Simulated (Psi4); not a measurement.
# HNO2 (SMILES O=NO): wB97X/def2-TZVP

Aim: the vertical ionisation energy of HNO2 at wB97X/def2-TZVP, from 2 runs. 

The results are computed with Psi4 1.11.

### 1 Starting point

HNO2: 4 atoms, total charge 0, spin state singlet. SMILES: `O=NO`. The coordinates come from a PBE0-D4/def2-TZVP relaxation.

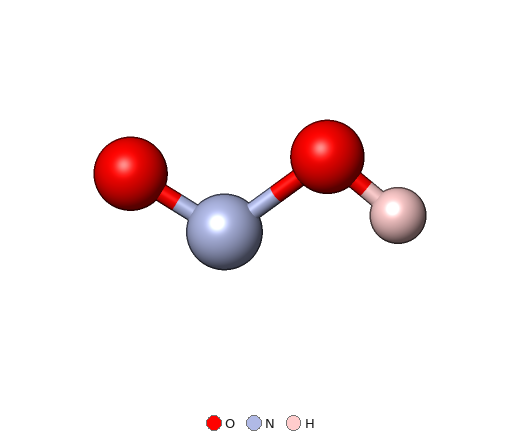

The structure, seen from a chosen angle (oxygen red, nitrogen light blue, hydrogen pink).

### 2 Energy and gradient at wB97X/def2-TZVP

Contents of hno2.xyz:

```xyz
4
HNO2
O      0.413650     0.047230     1.437260
N      0.320150    -0.419400     0.377370
O     -0.362650     0.434660    -0.492650
H     -0.371140    -0.062490    -1.321980
```

Contents of hno2.py:

```python
import psi4

psi4.set_memory(2200000000)
psi4.set_num_threads(1)
psi4.core.set_output_file('hno2.out', False)

with open('hno2.xyz') as f:
    atoms = ''.join(f.readlines()[2:])
molecule = psi4.geometry('0 1\n' + atoms + 'symmetry c1')

psi4.set_options(dict(puream=True, e_convergence=1e-09, d_convergence=1e-08, scf_type='pk', dft_radial_points=99, dft_spherical_points=590))

E, wfn = psi4.gradient('wb97x/def2-TZVP', return_wfn=True)
psi4.oeprop(wfn, 'LOWDIN_CHARGES', 'MAYER_INDICES', 'QUADRUPOLE', title='WB97X')
print('gradient / Eh bohr^-1')
print(E.np.round(6))
print(f'energy = {wfn.energy():.10f} Eh')
```

The run is started by

```
$ python hno2.py
```

hno2.out:

```text
[...]
  Running in c1 symmetry.
[...]
  Nuclear repulsion =   70.553867106049779
[...]
  Multiplicity = 1
[...]
  Nalpha       = 12
  Nbeta        = 12
[...]
    Number of basis functions: 99
[...]
   @RKS iter   1:  -205.63233066437851   -4.61145e-01   5.75550e-03 ADIIS/DIIS
[...]
   @RKS iter  12:  -205.74165763984200   -3.29692e-12   2.97466e-09 DIIS
[...]
    Orbital Energies [Eh]
    ---------------------
    Doubly Occupied:
       1A    -19.277810     2A    -19.270130     3A    -14.585586
       4A     -1.373726     5A     -1.198690     6A     -0.815115
       7A     -0.695552     8A     -0.635372     9A     -0.633901
      10A     -0.535547    11A     -0.467226    12A     -0.390795
[...]
  @RKS Final Energy:  -205.74165763984200
   => Energetics <=
    Nuclear Repulsion Energy =             70.5538671060497791
    One-Electron Energy =                -421.1595631653303826
    Two-Electron Energy =                 162.2789567657194709
    DFT Exchange-Correlation Energy =     -17.4149183462808743
    Empirical Dispersion Energy =           0.0000000000000000
    VV10 Nonlocal Energy =                  0.0000000000000000
    Total Energy =                       -205.7416576398420034
[...]
  -Total Gradient:
     Atom            X                  Y                   Z
    ------   -----------------  -----------------  -----------------
       1        0.000368896101    -0.000380647142     0.000600808461
       2        0.001021940469    -0.001226242143     0.001385404056
       3       -0.001615158737     0.002519618587    -0.001253676180
       4        0.000226981540    -0.000909031158    -0.000717831331
[...]
 Multipole Moments:
 ------------------------------------------------------------------------------------
     Multipole            Electronic (a.u.)      Nuclear  (a.u.)        Total (a.u.)
 ------------------------------------------------------------------------------------
 L = 1.  Multiply by 2.5417464519 to convert [e a0] to [Debye]
 Dipole X            :          0.3528763           -0.4475488           -0.0946725
 Dipole Y            :         -0.2211457           -0.0906441           -0.3117898
 Dipole Z            :          0.8046585           -1.6187798           -0.8141213
 Magnitude           :                                                    0.8769089
 L = 2.  Multiply by 1.3450342976 to convert [e a0^2] to [Debye ang]
 Quadrupole XX       :        -23.1549679           10.9357497          -12.2192182
 Quadrupole XY       :          8.3249480           -7.5074382            0.8175098
[...]
```

On the terminal:

```text
gradient / Eh bohr^-1
[[ 0.000369 -0.000381  0.000601]
 [ 0.001022 -0.001226  0.001385]
 [-0.001615  0.00252  -0.001254]
 [ 0.000227 -0.000909 -0.000718]]
energy = -205.7416576398 Eh
```

Wall time 13 s (1 thread of AMD EPYC 9R45 (Zen 5), shared host); peak memory 1 GiB.

### 3 The doublet cation

Contents of hno2.json:

```json
{
 "schema_name": "qcschema_input",
 "schema_version": 1,
 "molecule": {
  "schema_name": "qcschema_molecule",
  "schema_version": 2,
  "symbols": ["O", "N", "O", "H"],
  "geometry": [0.78168521, 0.08925176, 2.71602777, 0.60499582, -0.79255114, 0.71312595, -0.68530918, 0.82138836, -0.93097358, -0.70135295, -0.11808899, -2.49818014],
  "molecular_charge": 1,
  "molecular_multiplicity": 2,
  "fix_symmetry": "c1",
  "fix_com": true,
  "fix_orientation": true
 },
 "driver": "gradient",
 "model": {
  "method": "wb97x",
  "basis": "def2-TZVP"
 },
 "keywords": {
  "reference": "uks",
  "puream": true,
  "e_convergence": 1e-09,
  "d_convergence": 1e-08,
  "scf_type": "pk",
  "dft_radial_points": 99,
  "dft_spherical_points": 590,
  "maxiter": 100,
  "scf_properties": ["LOWDIN_CHARGES", "MAYER_INDICES", "MULLIKEN_CHARGES"]
 }
}
```

The run is started by

```
$ psi4 --qcschema hno2.json -n 1 --memory 2200MB
```

stdout:

```text
[...]
  Running in c1 symmetry.
[...]
  Nuclear repulsion =   70.553867082187708
[...]
  Multiplicity = 2
[...]
  Nalpha       = 12
  Nbeta        = 11
[...]
    Number of basis functions: 99
[...]
   @UKS iter   1:  -205.19504165493552   -2.38561e-02   5.75043e-03 DIIS/ADIIS
[...]
   @UKS iter  18:  -205.33017239511332   -8.52651e-12   7.39079e-09 DIIS
[...]
   @S^2 Observed:                7.594338675E-01
[...]
    Orbital Energies [Eh]
    ---------------------
    Alpha Occupied:
       1A    -19.704824     2A    -19.636499     3A    -14.974148
       4A     -1.756993     5A     -1.555111     6A     -1.175652
       7A     -1.066482     8A     -1.001096     9A     -0.995024
      10A     -0.894351    11A     -0.806610    12A     -0.785387
    Alpha Virtual:
      13A     -0.343710    14A     -0.134882    15A     -0.094305
      16A      0.037939    17A      0.118199    18A      0.153002
      19A      0.160051    20A      0.210389    21A      0.249837
      22A      0.271197    23A      0.295336    24A      0.304109
      25A      0.331212    26A      0.366317    27A      0.423470
[...]
  @UKS Final Energy:  -205.33017239511332
   => Energetics <=
    Nuclear Repulsion Energy =             70.5538670821877076
    One-Electron Energy =                -412.5444587905138292
    Two-Electron Energy =                 153.8483218713685403
    DFT Exchange-Correlation Energy =     -17.1879025581557379
    Empirical Dispersion Energy =           0.0000000000000000
    VV10 Nonlocal Energy =                  0.0000000000000000
    Total Energy =                       -205.3301723951133226
[...]
 Multipole Moments:
 ------------------------------------------------------------------------------------
     Multipole            Electronic (a.u.)      Nuclear  (a.u.)        Total (a.u.)
 ------------------------------------------------------------------------------------
 L = 1.  Multiply by 2.5417464519 to convert [e a0] to [Debye]
 Dipole X            :         -4.1282512            4.3046260            0.1763748
 Dipole Y            :         -2.0021864            1.6191740           -0.3830124
 Dipole Z            :        -16.8111987           16.7741350           -0.0370637
 Magnitude           :                                                    0.4232970
[...]
  Mulliken Charges: (a.u.)
   Center  Symbol    Alpha    Beta     Spin     Total
       1     O     4.20115  3.62030  0.58085  0.17855
       2     N     3.35694  3.15968  0.19726  0.48339
       3     O     4.15449  3.92748  0.22700 -0.08197
       4     H     0.28742  0.29254 -0.00512  0.42003
   Total alpha = 12.00000, Total beta = 11.00000, Total charge =  1.00000
  Lowdin Charges: (a.u.)
   Center  Symbol    Alpha    Beta     Spin     Total
       1     O     4.05609  3.52393  0.53215  0.41998
       2     N     3.54581  3.27951  0.26629  0.17468
[...]
  -Total Gradient:
     Atom            X                  Y                   Z
    ------   -----------------  -----------------  -----------------
       1       -0.009424857524     0.047745919396     0.045955584644
       2        0.032603156717    -0.091945875700    -0.040937785147
       3       -0.026327707500     0.039267026622    -0.023333374531
       4        0.003152242310     0.004935819431     0.018329554352
[...]
```

The result, in JSON:

```text
{
 "driver": "gradient",
 "model": {
  "method": "wb97x",
  "basis": "def2-TZVP"
 },
 "success": true,
 "return_result": [-0.009424857523737777, 0.04774591939613185, 0.04595558464449151, 0.03260315671658026, -0.09194587570028456, -0.04093778514652796, -0.026327707499683134, 0.03926702662155404, -0.0233333745313348, 0.0031522423095014084, 0.004935819431461777, 0.01832955435155581],
 "properties": {
  "calcinfo_nbasis": 99,
  "calcinfo_nmo": 99,
  "calcinfo_nalpha": 12,
  "calcinfo_nbeta": 11,
  "calcinfo_natom": 4,
  "nuclear_repulsion_energy": 70.55386708218771,
  "return_energy": -205.33017239511332,
  "return_gradient": [-0.009424857523737777, 0.04774591939613185, 0.04595558464449151, 0.03260315671658026, -0.09194587570028456, -0.04093778514652796, -0.026327707499683134, 0.03926702662155404, -0.0233333745313348, 0.0031522423095014084, 0.004935819431461777, 0.01832955435155581],
  "scf_one_electron_energy": -412.54445879051383,
  "scf_two_electron_energy": 153.84832187136854,
  "scf_xc_energy": -17.187902558155738,
  "scf_dipole_moment": [0.17637479119196442, -0.38301244489667763, -0.037063703963255534],
  "scf_total_energy": -205.33017239511332,
  "scf_total_gradient": [-0.009424857523737777, 0.04774591939613185, 0.04595558464449151, 0.03260315671658026, -0.09194587570028456, -0.04093778514652796, -0.026327707499683134, 0.03926702662155404, -0.0233333745313348, 0.0031522423095014084, 0.004935819431461777, 0.01832955435155581],
  "scf_iterations": 18
 }
}
```

Run time: 21 s. Hardware: 1 thread of AMD EPYC 9R45 (Zen 5), shared host; peak memory 1 GiB.

### 4 Results

At wB97X/def2-TZVP:

| quantity | value |
| --- | --- |
| singlet HNO2: total energy | -205.74166 Eh |
| singlet HNO2: dipole moment | 2.23 D |
| singlet HNO2: HOMO energy | -10.63 eV |
| singlet HNO2: LUMO energy | 0.37 eV |
| singlet HNO2: HOMO–LUMO gap | 11.01 eV |
| singlet HNO2: largest force on an atom | 0.167 eV/Å |
| doublet cation: total energy | -205.33017 Eh |
| doublet cation: HOMO energy (highest over α and β) | -21.37 eV |
| doublet cation: LUMO energy (lowest over α and β) | -11.78 eV |
| doublet cation: ⟨S²⟩ | 0.759 |
| doublet cation: largest force on an atom | 5.440 eV/Å |
| vertical ionisation energy (to the doublet cation) | 11.197 eV |

In words: Removing an electron at fixed nuclei costs 11.20 eV (258 kcal/mol). The negative HOMO energy of the first species, 10.63 eV, lies 0.56 eV below that difference. Mulliken charges (doublet cation) run from -0.08 on O3 to +0.48 on N2; they depend strongly on the basis.
